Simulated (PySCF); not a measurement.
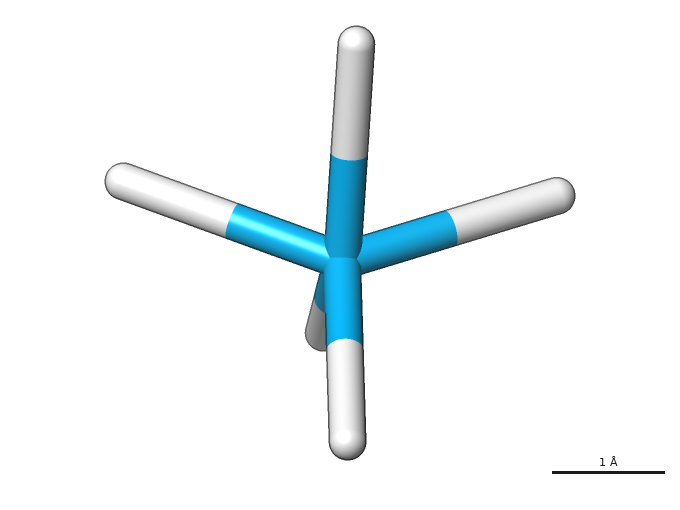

Stick drawing of a structure. Every bond is drawn as one stick, whatever its order. Colours: thorium blue, hydrogen white.

Charge −1, singlet. The geometry was computed by an optimisation with PBE0/RSC97/def2-TZVP with core potentials.

> Count the atoms of each element.

ThH5(-), 6 atoms: 1 thorium and 5 hydrogen.

> Count the bonded pairs by element.

5 Th–H. Sticks follow a distance rule.

The parts below concern this one geometry. Atoms keep their numbers from picture to picture.

Geometry

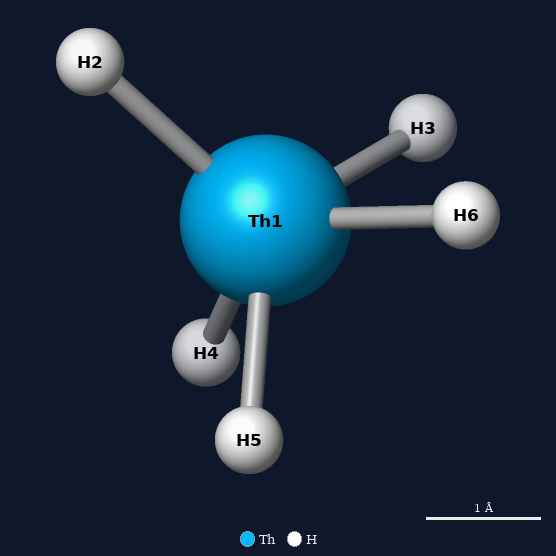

Atoms carry their numbers in the input.

> Which bond is the longest?

Th1–H2, 2.172 Å.

Charges

The questions are on atomic polar tensor charges. Level of theory: RKS-based PBE0, Th Stuttgart RSC 1997 with ECP60, H def2-TZVP; scalar-relativistic core potentials; density fitting (PySCF 2.14.0).

Give the atomic polar tensor charges atom by atom.

```tsv
atom	value (e)
Th1	1.65
H2	−0.55
H3	−0.53
H4	−0.53
H5	−0.53
H6	−0.53
```

Electronic properties

Method: RKS-based PBE0, Th Stuttgart RSC 1997 with ECP60, H def2-TZVP; scalar-relativistic core potentials; density fitting (PySCF 2.14.0).

Computed properties:

- HOMO energy (Kohn–Sham orbital): −2.07 eV
- mean static polarisability: 87.4 bohr³
- ideal-gas entropy at 298 K (rigid rotor, harmonic): 275.5 J/(mol K)
- harmonic zero-point energy: 57.8 kJ/mol

Vibrations

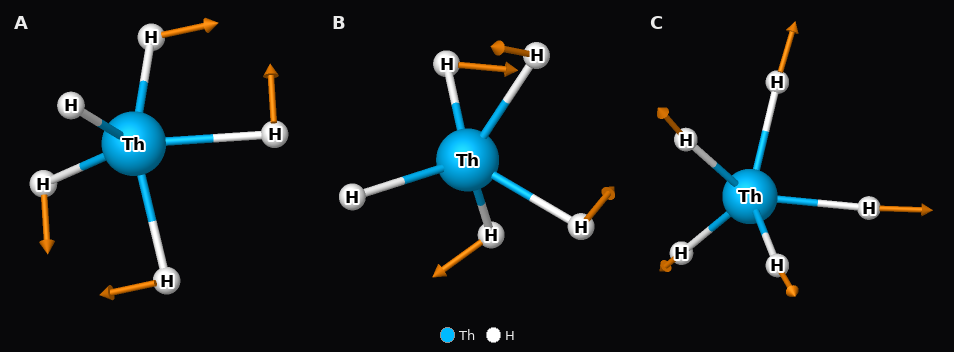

3 normal modes of one molecule or complex, as arrows. Harmonic vibrations computed with RKS-based PBE0, Th Stuttgart RSC 1997 with ECP60, H def2-TZVP; scalar-relativistic core potentials; density fitting (PySCF 2.14.0) at a stationary point of the same level.

> Match the panels to the wavenumbers 387 cm⁻¹, 588 cm⁻¹, 1437 cm⁻¹.

A: 588 cm⁻¹, H–Th–H bending
B: 387 cm⁻¹, H–Th–H bending
C: 1437 cm⁻¹, in-phase stretching of 5 Th–H bonds

The search tried a few shapes and spins; others may lie lower.

Run time: the PySCF run behind this (6 atoms in its input) needed 80 s (wall time) on 4 threads (processor not recorded).
